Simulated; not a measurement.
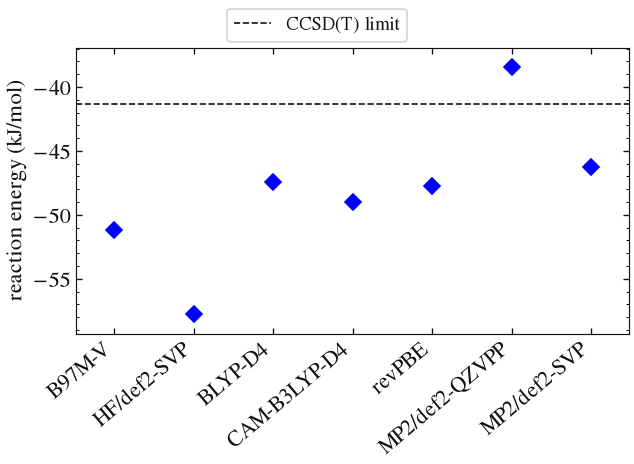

Electronic reaction energy of SnHOF ([OH][Sn][F]) [singlet] + HF (F) → SnF₂ ([F][Sn][F]) [singlet] + H₂O (O) (SMILES in brackets) at several levels (functionals in def2-TZVPP unless a basis is named), isolated molecules at PBE0-D4 triple-zeta geometries, minima by their frequencies, no zero-point or thermal terms. The line is frozen-core CCSD(T) at the basis limit (MP2 extrapolated from triple and quadruple zeta, plus CCSD(T) less MP2 in a smaller set). No dispersion term is added to revPBE. The distance of HF/def2-SVP, MP2/def2-QZVPP and MP2/def2-SVP to the limit includes basis error. Core potentials past Kr.

Question: What do zero-point energy and temperature add?

Answer: Zero-point change 1.8 kJ/mol; at 298.15 K and 1 bar the CCSD(T) limit plus thermal terms gives an enthalpy of reaction of −39.5 and a free energy of −40.8 kJ/mol (harmonic PBE0-D4 modes, ideal gas).

Question: Give the values.

Answer:
```
         level  kJ/mol  less CCSD(T) limit
        B97M-V   −51.2                −9.8
   HF/def2-SVP   −57.8               −16.4
       BLYP-D4   −47.4                −6.1
  CAM-B3LYP-D4   −49.0                −7.7
        revPBE   −47.7                −6.3
MP2/def2-QZVPP   −38.5                 2.9
  MP2/def2-SVP   −46.3                −4.9
 CCSD(T) limit   −41.4                 0.0
```

Known limits of this run: outer-core shells are correlated without core-valence functions, which makes the correlated values less sure; spin-orbit coupling is left out, and with Sn it can shift these values.
